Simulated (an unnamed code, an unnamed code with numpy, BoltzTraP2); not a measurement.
# Ba2TeSe (invented, alpha-NaFeO2 type): electron mobility, acoustic against temperature, fitted and tested on a withheld row

System: Ba2TeSe (invented, alpha-NaFeO2 type), 1 Se, 1 Te and 2 Ba in the cell, space group R-3m. Cell as run: a = 8.277, b = 8.277, c = 8.277 Å, angles 33.4, 33.4, 33.4°, 4 atoms. From the study “Ba2TeSe (invented, alpha-NaFeO2 type): polar coupling, polarons and model mobilities”.

Method: DFT PBEsol, scalar-relativistic, plane waves, PAW (unnamed code). Settings shared by all rows: cutoff 420 eV. The relaxation-time mobilities include in-scattering, computed again from the inputs after a first pass without it. The continuum model cannot tell whether a carrier traps itself on a few atoms, as holes do in many halides and oxides. Two models stand side by side: the polaron model dresses the carrier and counts polar modes alone, while the relaxation-time model keeps the bare mass and adds acoustic and impurity scattering, so their mobilities need not agree. Hellwarth's formula also reads low where kT is well under the phonon energy, by about 3kT/2ħω. These are closed-form models on parabolic, isotropic bands, good for trends.

Models at n = N_ionised = 1e16 cm^-3; no intervalley or optical deformation scattering.

The table, with one value held back:

| temperature (K) | electron mobility, acoustic (cm²/Vs) |
| --- | --- |
| 100 | 61300 |
| 150 | 33400 |
| 200 | 21700 |
| 300 | 11800 |
| 400 | ? |
| 500 | 5490 |
| 700 | 3310 |

**Question.** What electron mobility, acoustic should the row at temperature = 400 K hold? Fit a suitable law to the other rows.

**Law.** Phonon-limited mobilities often follow a power of the temperature over a limited range, a straight line of ln μ against ln T. Only rows from 200 K up are used. In symbols, ln μ = c0 + c1 ln T, with electron mobility, acoustic in cm²/Vs.

**Fit.** Least squares on 4 rows: the means are 5.94195 for ln T and 9.0191 for ln μ; the sums about the means are Sxx = 0.916402 and Sxy = -1.37509. So c1 = Sxy/Sxx = -1.5005 and c0 = 9.0191 − c1 × 5.94195 = 17.935.

```
temperature (K)    ln T    ln μ  computed      fit  computed − fit
            200  5.2983  9.9851     21700  21696.4             3.6
            300  5.7038  9.3759     11800  11807.0            -7.0
            500  6.2146  8.6107      5490   5486.2             3.8
            700  6.5511  8.1047      3310   3311.2            -1.2
```

The exponent is c1 = -1.5, so μ goes as T^-1.5 over this range. This recovers the T^(−3/2) law that the deformation-potential formula has built in.

**Prediction.** At temperature = 400 K, ln T = 5.9915, the fit gives ln μ = 8.9448, so the law predicts 7667.6 cm²/Vs. The computed value is 7670 cm²/Vs, 2.4 above the prediction (under 0.1 % of it). The row lies between fitted rows, so this is an interpolation.

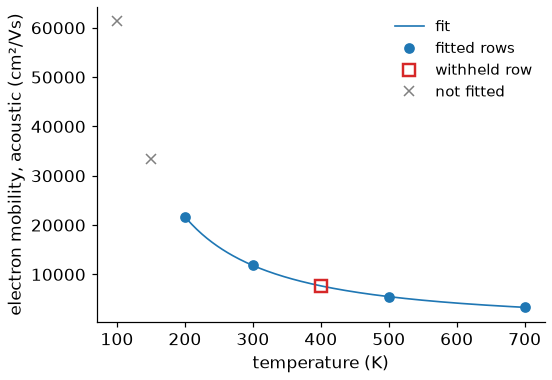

The rows, the fitted law and the withheld row.

Measured cost of this study's runs, whether or not they are used above (PBEsol, Ba2TeSe, 4 atoms), all on 2 threads of AMD EPYC 9R45 (Zen 5), shared host:

| program | run | k-mesh | cutoff | dense mesh | runs | wall time |
| --- | --- | --- | --- | --- | --- | --- |
| unnamed code | SCF | 6×6×6 | 420 eV | – | 2 | 1.9 to 3.7 s each |
| unnamed code | cell relaxation | 6×6×6 | 420 eV | – | 1 | 9.3 s |
| unnamed code | cell relaxation | 9×9×9 | 420 eV | – | 2 | 9.5 to 21 s each |
| unnamed code | SCF, dense-mesh levels and bands, from a saved state | 9×9×9 | 420 eV | 18×18×18 | 1 | 24 s |
| unnamed code | SCF and states at listed k-points, from a saved state | 9×9×9 | 420 eV | – | 3 | 4.4 to 9.6 s each |
| BoltzTraP2 | BoltzTraP2 interpolation and integration | – | – | 18×18×18 | 1 | 6.2 s |
| unnamed code | relaxation of atoms and states at listed k-points | 6×6×6 | 420 eV | – | 6 | 6.1 to 12 s each |
| unnamed code | DFPT phonons | 9×9×9 | 420 eV | – | 1 | 8.8 min |

[Launcher and loader lines and one remark on files are left out of these logs.]

[Logs are printed without paths, hosts, clocks, repeated set-up lines and the standing remarks that a program may print on its own settings, such as how far it seeks lower states.]

[Hosts, paths, dates, database ids (printed as entryN), source tags and the programs' standing remarks are cut or masked in the printed files.]
